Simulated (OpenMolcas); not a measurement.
# Two attempts at CH3BFN (SMILES FB1CN1)

Aim: a single-point energy of CH3BFN at ACPF/ANO-L-MB.

The calculation is run with OpenMolcas 26.06.

13 further runs of the same task are left out: 2 that didn't finish, 11 set aside as unsound or not needed.

### 1 Starting point

The species is CH3BFN (7 atoms), meant as a singlet with charge 0. SMILES: `FB1CN1`. The shape is that of a GFN2-xTB optimisation.

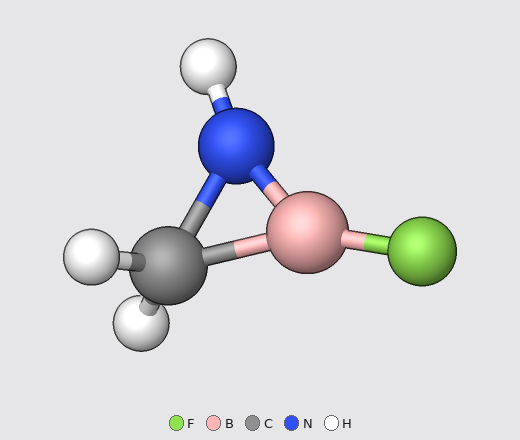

The structure, seen from a chosen angle (fluorine green, boron pink, carbon grey, nitrogen blue, hydrogen white).

### 2 First attempt

coord.xyz

```xyz
7

F     -1.060140    -1.918940     0.542260
B     -0.444800    -0.802660     0.217590
C      0.395680     0.469850     0.455770
N     -0.188460     0.008270    -0.827370
H      1.480750     0.461370     0.504970
H     -0.022300     1.389300     0.855990
H     -0.160720     0.392820    -1.749210
```

mol.inp

```
&GATEWAY
  Coord
  coord.xyz
  Basis
  ANO-L-MB
  Group
  NoSym

&SEWARD

&SCF
  Charge
  -1
  PrOrbitals
  1 1

&MOTRA
  Frozen
  4

&GUGA
  Electrons
  22
  Spin
  1
  Inactive
  11
  Active
  0
  CIAll
  1

&CPF
  ACPF
```

Command:

```console
$ export MOLCAS_MEM=1860
$ pymolcas mol.inp > mol.log
```

Log:

```text
--- Start Module: gateway ---

                                              &GATEWAY

                       available to each process: 1.9 GB of memory, 1 thread

++    Symmetry information:
      ---------------------

                    Character Table for C1

                             E
                    a        1  x, y, xy, Rz, z, xz, Ry, yz, Rx, I
--

++    Basis set information:
      ----------------------

      Basis set label: F.ANO-L...2S1P.

      Electronic valence basis set:
      ------------------
      Associated Effective Charge   9.000000 au
      Associated Actual Charge      9.000000 au
      Nuclear Model: Point charge

      Shell  nPrim  nBasis  Cartesian Spherical Contaminant
         s      14       2        X
         p       9       1        X

      Basis set label: B.ANO-L...2S1P.

[... 177 lines left out ...]
      Nuclear repulsion energy =  103.13846034
[... 2 lines left out ...]
++    Orbital specifications:
      -----------------------

      Symmetry species               1
                                     a
      Frozen orbitals                0
 WrInp: Error in definition of molecular charge!
 Current implementation only allows double occupations.
 Tot_Charge    :  -1.0000000000000000
 Tot_El_Charge :  -31.000000000000000
 Tot_Nuc_Charge:   30.000000000000000

--- Stop Module: scf /rc=-6 ---

.########################.
.# Non-zero return code #.
.########################.

    Timing: Wall=1.33 User=1.07 System=0.23
```

Wall time 1.5 s (1 thread of Arm Neoverse V2, shared host); peak memory 0.37 GiB.

### 3 Reading the log

The job broke off with an error.

The telling line is `WrInp: Error in definition of molecular charge`. Cause: the electron count doesn't fit the spin or reference typed: an even count needs an odd multiplicity, an odd count an even one. To mend it: change of charge default in place of -1.

### 4 Second attempt

coord.xyz is that of step 2.

mol.input

```
&GATEWAY
  Coord = coord.xyz
  Basis = ANO-L-MB
  Group = NoSym

&SEWARD

&SCF
  PrOrbitals = 1 1

&MOTRA
  Frozen = 4

&GUGA
  Electrons = 22
  Spin = 1
  Inactive = 11
  Active = 0
  CIAll = 1

&CPF
  ACPF
```

Command:

```console
$ export MOLCAS_MEM=1860
$ pymolcas mol.input > mol.log
```

Log:

```text
--- Start Module: gateway ---
[...]
--- Stop Module: gateway /rc=_RC_ALL_IS_WELL_ ---
[...]
      Basis functions           23
[...]
       Convergence after  10 Iterations
[...]
::    Total SCF energy                               -217.8792653395
[...]
      Total spin, S                                     0.0000000000
[...]
      *** WARNING: Default frozen orbitals is overwritten by user input.
      *** Default values:   4
[...]
--- Start Module: guga ---
[...]
--- Stop Module: guga /rc=_RC_ALL_IS_WELL_ ---
--- Start Module: cpf ---
[...]
      Active orbitals                            0       0
[...]
      Spin quantum number                      0.0
[...]
     FINAL ACPF ENERGY        -218.06189926
     FINAL CORRELATION ENERGY   -0.18263392  REFERENCE ENERGY    -217.87926534
[...]
      Title:  ACPF natural orbitals
[...]
      Total electronic charge=   30.000000
      Total            charge=    0.000000
[...]
      Dipole Moment (debye):
      Origin of the operator (angstrom)=   -0.3662   -0.6315    0.1049
                   X=  6.1293E-01               Y=  1.5712E+00               Z= -1.5887E+00           Total=  2.3170E+00
      Quadrupole Moment (debye*angstrom):
[...]
--- Stop Module: cpf /rc=_RC_ALL_IS_WELL_ ---
[...]
```

It took 2.2 s on 1 thread of Arm Neoverse V2, shared host; peak memory 0.37 GiB.

### 5 Summary of results

Level: ACPF/ANO-L-MB.

| quantity | value |
| --- | --- |
| total energy | -218.06190 Eh |
| dipole moment (mean-field density) | 2.01 D |
| HOMO energy (Hartree–Fock orbitals) | -13.22 eV |
| LUMO energy (Hartree–Fock orbitals) | 3.06 eV |
| HOMO–LUMO gap (Hartree–Fock orbitals) | 16.28 eV |
| correlation energy (4 core orbitals frozen) | -182.6 mEh |

Mulliken charges of the mean-field density run from -0.74 on N4 to +1.07 on B2; they depend strongly on the basis.
